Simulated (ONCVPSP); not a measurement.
**An ONCV potential for W, from input to tests**

Do these settings give a usable potential? It is generated, then checked for transferability, scattering, ghosts and hardness.

The numbers are computed with ONCVPSP 4.0.1.1 (patched build) (PBEsol, scalar-relativistic, spin-unpolarised reference atom).

## 1. The design

The settings as typed:

| Property | Result |
| --- | --- |
| element | tungsten (W, Z = 74) |
| type | optimised norm-conserving Vanderbilt (ONCV) |
| frozen core | [Kr] 4d10 |
| valence charge | 28 |
| reference configuration | 4f13.5 5s2 5p6 5d4.5 6s2 |
| partial waves | 5s+6s: rc 1.95 bohr, ncon 3, nbas 7, qcut 7.6 1/bohr, 2 projectors; 5p: rc 1.45 bohr, ncon 3, nbas 6, qcut 7.4 1/bohr, 2 projectors, debl 2.8 Ha; 5d: rc 2.55 bohr, ncon 4, nbas 9, qcut 7.1 1/bohr, 2 projectors, debl 0.3 Ha; 4f: rc 0.95 bohr, ncon 4, nbas 9, qcut 15.3 1/bohr, local |
| local potential | the f channel |
| core correction | Teter function, fcfact 2.75, rcfact 1.3 |

## 2. Generating the potential

The input, W.dat:

```
# ATOM AND REFERENCE CONFIGURATION
# atsym  z   nc   nv     iexc    psfile
  W 74.00    9    5  -116133      upf
#
#   n    l    f
    1    0    2.00
    2    0    2.00
    2    1    6.00
    3    0    2.00
    3    1    6.00
    3    2   10.00
    4    0    2.00
    4    1    6.00
    4    2   10.00
    4    3   13.50
    5    0    2.00
    5    1    6.00
    5    2    4.50
    6    0    2.00
#
# PSEUDOPOTENTIAL AND OPTIMIZATION
# lmax
    3
#
#   l,   rc,      ep,       ncon, nbas, qcut
    0    1.95    0.00    3    7    7.60
    1    1.45    0.00    3    6    7.40
    2    2.55    0.00    4    9    7.10
    3    0.95    0.00    4    9   15.30
#
# LOCAL POTENTIAL
# lloc, lpopt,  rc(5),   dvloc0
    3    5    0.95    0.00
#
# VANDERBILT-KLEINMAN-BYLANDER PROJECTORs
# l, nproj, debl
    0    2    3.60
    1    2    2.80
    2    2    0.30
    3    0    1.60
#
# MODEL CORE CHARGE
# icmod, fcfact, rcfact
    3    2.75    1.30
#
# LOG DERIVATIVE ANALYSIS
# epsh1, epsh2, depsh
   -4.00    5.00    0.02
#
# OUTPUT GRID
# rlmax, drl
    6.00    0.01
#
# TEST CONFIGURATIONS
# ncnf
    4
# nvcnf
#   n    l    f
    5
    4    3   14.00
    5    0    2.00
    5    1    6.00
    5    2    4.00
    6    0    2.00
#
    5
    4    3   14.00
    5    0    2.00
    5    1    6.00
    5    2    4.00
    6    0    1.00
#
    5
    4    3   14.00
    5    0    2.00
    5    1    6.00
    5    2    4.00
    6    0    0.00
#
    5
    4    3   14.00
    5    0    2.00
    5    1    6.00
    5    2    2.00
    6    0    0.00
#
```

The run is started by

```
oncvpsp.x < W.dat > W.out
```

The output, W.out (without the consistency checks and plot data):

```text
ONCVPSP  (Optimized Norm-Conservinng Vanderbilt PSeudopotential)
scalar-relativistic version 4.0.1.1, modified

#   n    l    f        energy (Ha)
    1    0    2.00    -2.5532424E+03
    2    0    2.00    -4.4085046E+02
    2    1    6.00    -3.8558072E+02
    3    0    2.00    -1.0169142E+02
    3    1    6.00    -8.5327757E+01
    3    2   10.00    -6.6505426E+01
    4    0    2.00    -2.1115534E+01
    4    1    6.00    -1.5742198E+01
    4    2   10.00    -8.9352495E+00
    4    3   13.50    -1.3841164E+00
    5    0    2.00    -2.9807440E+00
    5    1    6.00    -1.6426541E+00
    5    2    4.50    -1.8438671E-01
    6    0    2.00    -2.1345616E-01

Reference configufation results
  iterations    27
  all-electron total energy (Ha)   -1.61372020D+04

Begin loop to  construct optimized pseudo wave functions
and semi-local pseudopoentials for all angular momenta

Calculating optimized projector #   1

 for l=   0

    Fraction of norm inside rc  0.982895
    Optimizing pswf for qcut=   7.59 a_B^-1,  ecut=  28.82 Ha
    Residual kinetic energy error=  7.80D-08 Ha

    Energy error per electron        Cutoff
         Ha          eV             Ha
         0.01000     0.27211       12.52
         0.00100     0.02721       17.34
         0.00010     0.00272       21.03
         0.00001     0.00027       23.82

Calculating optimized projector #   2

 for l=   0

    Fraction of norm inside rc  0.115159
    Optimizing pswf for qcut=   7.59 a_B^-1,  ecut=  28.82 Ha
    Residual kinetic energy error=  5.35D-08 Ha

    Energy error per electron        Cutoff
         Ha          eV             Ha
         0.01000     0.27211        9.04
         0.00100     0.02721       15.94
         0.00010     0.00272       20.13
         0.00001     0.00027       23.36

   Wellstate for l =  1  n =  7
     eigenvalue =   1.1573
     asymptotic potential =   1.6573
     half-point radius =  4.3104

Calculating optimized projector #   1

 for l=   1

    Fraction of norm inside rc  0.731771
    Optimizing pswf for qcut=   7.39 a_B^-1,  ecut=  27.30 Ha
    Residual kinetic energy error=  9.96D-05 Ha

    Energy error per electron        Cutoff
         Ha          eV             Ha
         0.01000     0.27211       14.59
         0.00100     0.02721       21.98
         0.00010     0.00272       27.67
         0.00001     0.00027       77.94

Calculating optimized projector #   2

 for l=   1

    Fraction of norm inside rc  0.050634
    Optimizing pswf for qcut=   7.39 a_B^-1,  ecut=  27.30 Ha
    Residual kinetic energy error=  7.62D-05 Ha

    Energy error per electron        Cutoff
         Ha          eV             Ha
         0.01000     0.27211        8.38
         0.00100     0.02721       20.91
         0.00010     0.00272       26.77
         0.00001     0.00027       52.88

   Wellstate for l =  2  n =  6
     eigenvalue =   0.1156
     asymptotic potential =   0.6156
     half-point radius = 13.0443

Calculating optimized projector #   1

 for l=   2

    Fraction of norm inside rc  0.779414
    Optimizing pswf for qcut=   7.10 a_B^-1,  ecut=  25.17 Ha
    Residual kinetic energy error=  2.55D-09 Ha

    Energy error per electron        Cutoff
         Ha          eV             Ha
         0.01000     0.27211       10.58
         0.00100     0.02721       13.97
         0.00010     0.00272       16.79
         0.00001     0.00027       19.20

Calculating optimized projector #   2

 for l=   2

    Fraction of norm inside rc  0.049821
    Optimizing pswf for qcut=   7.10 a_B^-1,  ecut=  25.17 Ha
    Residual kinetic energy error=  3.22D-10 Ha

    Energy error per electron        Cutoff
         Ha          eV             Ha
         0.01000     0.27211        6.91
         0.00100     0.02721       10.87
         0.00010     0.00272       14.30
         0.00001     0.00027       17.16

Calculating optimized projector #   1

 for l=   3

    Fraction of norm inside rc  0.885597
    Optimizing pswf for qcut=  15.30 a_B^-1,  ecut= 117.07 Ha
    Residual kinetic energy error=  2.31D-03 Ha

    Energy error per electron        Cutoff
         Ha          eV             Ha
         0.01000     0.27211      107.15
         0.00100     0.02721      186.55
         0.00010     0.00272      387.89
         0.00001     0.00027      568.70

Construct Vanderbilt / Kleinmman-Bylander projectors

B matrix Hermiticity error, ll=   0
   1   2    3.7716E-04

  Orthonormal projector coefficients  3.7899E+01  2.1071E+00

B matrix Hermiticity error, ll=   1
   1   2   -3.6788E-04

  Orthonormal projector coefficients  3.1932E+01  3.6242E+00

B matrix Hermiticity error, ll=   2
   1   2    1.2888E-05

  Orthonormal projector coefficients  3.2415E+01  2.9883E+00

Model core correction analysis
  based on d2Exc/dn_idn_j

d2excae - all-electron derivatives

   -2.553723D-02   -1.146322D-02   -8.094817D-03   -2.843840D-03
   -8.770425D-04
   -1.146307D-02   -2.786843D-02   -2.437746D-02   -1.093674D-02
   -1.674180D-03
   -8.094729D-03   -2.437748D-02   -2.435936D-02   -1.440212D-02
   -2.685613D-03
   -2.843822D-03   -1.093679D-02   -1.440213D-02   -1.758116D-02
   -1.237592D-02
   -8.770398D-04   -1.674166D-03   -2.685483D-03   -1.237379D-02
   -2.378182D-02

d2excps - pseudofunction derivatives with no core correction

   -4.695977D-02   -2.071097D-02   -1.147980D-02   -3.173923D-03
   -1.641871D-03
   -2.071109D-02   -2.585446D-02   -2.332165D-02   -1.070864D-02
   -1.641798D-03
   -1.147978D-02   -2.332155D-02   -2.498765D-02   -1.481372D-02
   -2.626013D-03
   -3.173918D-03   -1.070865D-02   -1.481374D-02   -1.786708D-02
   -1.238608D-02
   -1.641889D-03   -1.641689D-03   -2.625881D-03   -1.238396D-02
   -2.377810D-02

rms 2nd derivative error    5.143896E-03

rmatch, rhocmatch    0.5661  107.9272

Teter function model core charge with specified parameters

d2excps - pseudofunction derivatives with core correction

   -3.625388D-02   -1.737605D-02   -1.046676D-02   -3.040271D-03
   -1.325961D-03
   -1.737600D-02   -2.434021D-02   -2.284999D-02   -1.064734D-02
   -1.499263D-03
   -1.046670D-02   -2.284990D-02   -2.480330D-02   -1.479610D-02
   -2.580708D-03
   -3.040261D-03   -1.064735D-02   -1.479612D-02   -1.787043D-02
   -1.237900D-02
   -1.325965D-03   -1.499241D-03   -2.580576D-03   -1.237688D-02
   -2.376500D-02

rms 2nd derivative error    2.928895E-03

Pseudoatom total energy -360.109418

Diagnostic tests using Vanderbilt-Kleinman-Bylander pseudopotentials
  1 or more projectors used as specified by nproj input data

   l    rcore       rmatch      e in        delta e   norm test  slope test

   0   1.9529618   2.0122580  -2.9807440   0.0000026   1.0002261   1.0002056
   0   1.9529618   2.0122580  -0.2134562   0.0000034   1.0000345   1.0000132

   1   1.4567757   1.5010066  -1.6426541   0.0000335   1.0001866   1.0002417
   1   1.4567757   1.5010066   1.1573459   0.0000171   1.0004574   1.0004574

   2   2.5562474   2.6338606  -0.1843867   0.0000000   1.0000658   1.0000723
   2   2.5562474   2.6338606   0.1156133   0.0000012   1.0001341   1.0001341

   3   0.9526559   0.9815806  -1.3841164  -0.0000077   0.9999961   1.0000175

 Testing for bound ghosts
   n   l    E NL Schr. Eq   E Basis Diag.   E Cutoff

       0                      -22.896658     50.21  WARNING - GHOST(-)
   1   0       -2.980741       -2.935424     50.21
   2   0       -0.213453       -0.190196     50.21

       1                       -6.145768     72.95  WARNING - GHOST(-)
   2   1       -1.642621       -1.627354     72.95

   3   2       -0.184387       -0.180833     67.89

 Testing for highly-localized positive-energy ghosts
       l    <radius>/rc     E Basis Diag.   E Cutoff

Test configuration 0

   n   l     f        eae           eps        diff
   1   0  2.0000-2553.24241138
   2   0  2.0000 -440.85045814
   2   1  6.0000 -385.58071650
   3   0  2.0000 -101.69142200
   3   1  6.0000  -85.32775722
   3   2 10.0000  -66.50542642
   4   0  2.0000  -21.11553446
   4   1  6.0000  -15.74219833
   4   2 10.0000   -8.93524949
   4   3 13.5000   -1.38411644   -1.38412416   -7.72D-06
   5   0  2.0000   -2.98074396   -2.98074135    2.61D-06
   5   1  6.0000   -1.64265406   -1.64262055    3.35D-05
   5   2  4.5000   -0.18438671   -0.18438666    4.93D-08
   6   0  2.0000   -0.21345616   -0.21345272    3.43D-06

    Total energies and differences
      AE_ref= -1.61372020D+04  AE_tst= -1.61372020D+04  dif=  0.00D+00
      PS_ref= -3.60109418D+02  PS_tst= -3.60109418D+02  dif=  5.68D-14
      PSP excitation error= -5.68D-14

Test configuration 1

   n   l     f        eae           eps        diff
   1   0  2.0000-2553.07035594
   2   0  2.0000 -440.66351666
   2   1  6.0000 -385.39597653
   3   0  2.0000 -101.47934596
   3   1  6.0000  -85.11612531
   3   2 10.0000  -66.29615277
   4   0  2.0000  -20.92291347
   4   1  6.0000  -15.55559620
   4   2 10.0000   -8.75614341
   4   3 14.0000   -1.22148396   -1.21556007    5.92D-03
   5   0  2.0000   -2.90716324   -2.88991857    1.72D-02
   5   1  6.0000   -1.58836548   -1.58606876    2.30D-03
   5   2  4.0000   -0.16581476   -0.16738134   -1.57D-03
   6   0  2.0000   -0.21116774   -0.20990540    1.26D-03

    Total energies and differences
      AE_ref= -1.61372020D+04  AE_tst= -1.61377668D+04  dif= -5.65D-01
      PS_ref= -3.60109418D+02  PS_tst= -3.60671219D+02  dif= -5.62D-01
      PSP excitation error= -2.96D-03

Test configuration 2

   n   l     f        eae           eps        diff
   1   0  2.0000-2553.34794314
   2   0  2.0000 -440.93914128
   2   1  6.0000 -385.67166444
   3   0  2.0000 -101.75520246
   3   1  6.0000  -85.39198435
   3   2 10.0000  -66.57187193
   4   0  2.0000  -21.19886373
   4   1  6.0000  -15.83150839
   4   2 10.0000   -9.03193799
   4   3 14.0000   -1.49722056   -1.49389655    3.32D-03
   5   0  2.0000   -3.18310347   -3.16662392    1.65D-02
   5   1  6.0000   -1.86511545   -1.86273344    2.38D-03
   5   2  4.0000   -0.43272265   -0.43406982   -1.35D-03
   6   0  1.0000   -0.44926419   -0.44762336    1.64D-03

    Total energies and differences
      AE_ref= -1.61372020D+04  AE_tst= -1.61374388D+04  dif= -2.37D-01
      PS_ref= -3.60109418D+02  PS_tst= -3.60344566D+02  dif= -2.35D-01
      PSP excitation error= -1.62D-03

Test configuration 3

   n   l     f        eae           eps        diff
   1   0  2.0000-2553.66649533
   2   0  2.0000 -441.25502651
   2   1  6.0000 -385.98764635
   3   0  2.0000 -102.07105197
   3   1  6.0000  -85.70783942
   3   2 10.0000  -66.88758844
   4   0  2.0000  -21.51478328
   4   1  6.0000  -16.14738693
   4   2 10.0000   -9.34766730
   4   3 14.0000   -1.81273455   -1.81300301   -2.68D-04
   5   0  2.0000   -3.49822522   -3.48285719    1.54D-02
   5   1  6.0000   -2.18009576   -2.17769399    2.40D-03
   5   2  4.0000   -0.73153378   -0.73266065   -1.13D-03

    Total energies and differences
      AE_ref= -1.61372020D+04  AE_tst= -1.61368620D+04  dif=  3.40D-01
      PS_ref= -3.60109418D+02  PS_tst= -3.59769368D+02  dif=  3.40D-01
      PSP excitation error= -1.97D-06

Test configuration 4

   n   l     f        eae           eps        diff
   1   0  2.0000-2554.68272255
   2   0  2.0000 -442.27526482
   2   1  6.0000 -387.00800716
   3   0  2.0000 -103.08340906
   3   1  6.0000  -86.72023882
   3   2 10.0000  -67.90135358
   4   0  2.0000  -22.52543293
   4   1  6.0000  -17.15827281
   4   2 10.0000  -10.35889778
   4   3 14.0000   -2.82100570   -2.81445040    6.56D-03
   5   0  2.0000   -4.49055913   -4.47332396    1.72D-02
   5   1  6.0000   -3.14817577   -3.14577140    2.40D-03
   5   2  2.0000   -1.59923325   -1.60108682   -1.85D-03

    Total energies and differences
      AE_ref= -1.61372020D+04  AE_tst= -1.61345603D+04  dif=  2.64D+00
      PS_ref= -3.60109418D+02  PS_tst= -3.57464106D+02  dif=  2.65D+00
      PSP excitation error= -3.60D-03
```

Wall time 7.1 s (1 thread of Neoverse-N1, shared host).

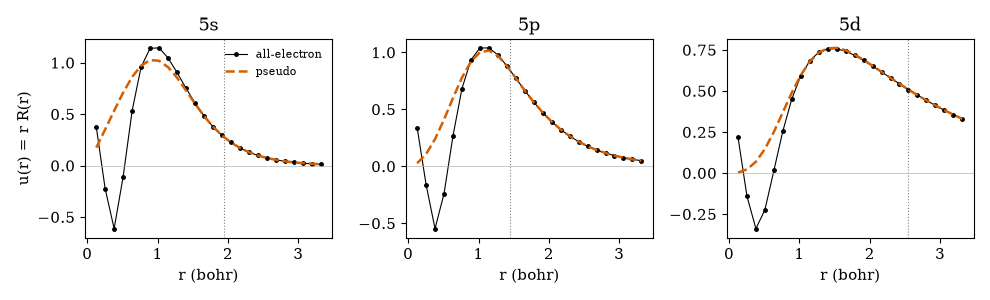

All-electron and pseudo partial waves (5s, 5p, 5d), with the matching radii dotted. The curves join 26 sampled radii, too few to resolve the innermost nodes.

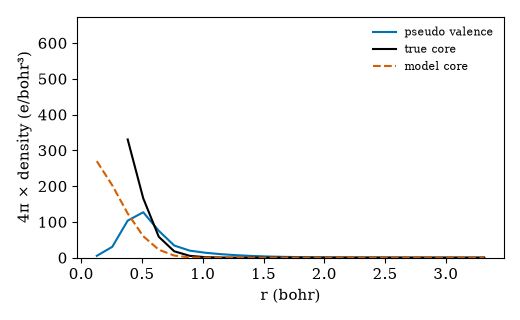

Valence density, true core and model core. The true core is left out near the nucleus, where the program caps it.

## 3. Transferability, from the output's test configurations

The tests as a table, with energies relative to 4f13.5 5s2 5p6 5d4.5 6s2.

```csv
valence configuration,charge,ΔE all-electron (eV),error AE − PS (meV)
4f14 5s2 5p6 5d4 6s2,0,-15.368,-81
4f14 5s2 5p6 5d4 6s1,+1,-6.443,-44
4f14 5s2 5p6 5d4 6s0,+2,9.253,-0.1
4f14 5s2 5p6 5d2 6s0,+4,71.885,-98
```

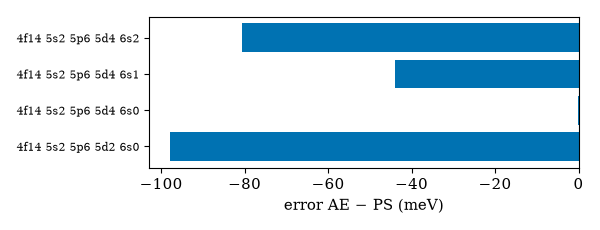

Error of the potential in each test configuration.

## 4. Scattering by logarithmic derivatives

Taken from the files of the generation run. The phase is arctan(r·R′/R) of the radial function R, unwrapped, with energies in Ha. A pole is an energy at which the radial function vanishes at the test radius. The pseudo phase is shifted by a multiple of π to meet the all-electron one at the reference energy. Levels narrower than the energy grid can be missing from the poles. The last column is the largest difference on the grid between −0.5 and +0.5 Ha.

```tsv
channel	radius (bohr)	reference (Ha)	poles AE	poles PS	window around the reference with phases within 0.05 rad (Ha)	largest difference near zero (rad)
s	1.98	-0.21	-2.84, 3.76	-2.84, 3.62	the whole range	0.001
p	1.47	-1.64	0.23	0.23	the whole range	0.000
d	2.59	-0.18	0.12, 3.46	0.12, 3.47	the whole range	0.000
f	0.96	-1.38	-0.19	0.06	-2.0 to 0.2	0.053
```

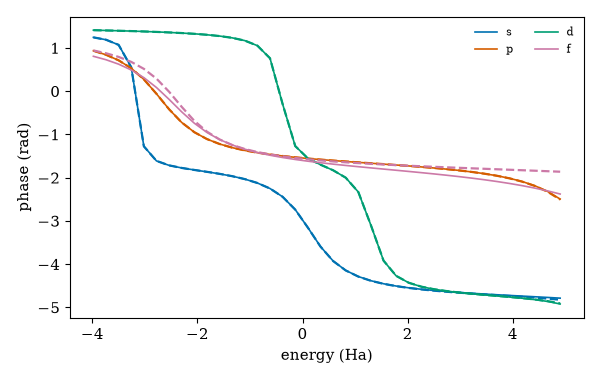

All-electron (solid) and pseudo (dashed) phases against energy.

## 5. Plane-wave cutoff and ghosts

Read off the output, the cutoffs (Ha) at which the residual kinetic energy of the hardest occupied pseudo-wave falls to 1 and 0.1 mHa per electron: 187 Ha and 388 Ha.

The program's own ghost test: GHOST(-) flagged for s at -623.0 eV, p at -167.2 eV; no localised positive-energy state flagged.

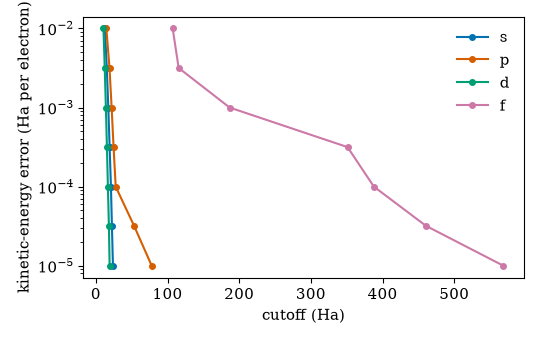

Convergence profile of the first projector's wave in each channel.

## 6. Summary of results

| quantity | value |
| --- | --- |
| cutoffs for 1 and 0.1 mHa per electron, occupied waves | 187 Ha and 388 Ha |
| bound ghosts | s at -623.05 eV, p at -167.23 eV |
| GHOST(+) flags | none at low energy |
| largest test error (AE − PS) | -98 meV, for 4f14 5s2 5p6 5d2 6s0 |
| largest phase difference near zero energy, channels read | 0.053 rad |
| rms error of d²Exc/dn², without and with the model core | 5.14 and 2.93 mHa |

What this shows: It has a bound ghost (s, p), a state that the atom doesn't have, and that rules the file out. By total energies transferability is fair: the largest error is 98 meV on 71.9 eV, for 4f14 5s2 5p6 5d2 6s0. That test lies far up in energy; among those under 40 eV, nearer to bonding, the largest error is 81 meV. It counts as very hard, with 187 Ha needed at the looser tolerance. At the looser tolerance the 4f wave is the slowest; 5p needs 22 Ha. Of the channels read, f scatters worst near zero energy, by up to 0.05 rad.
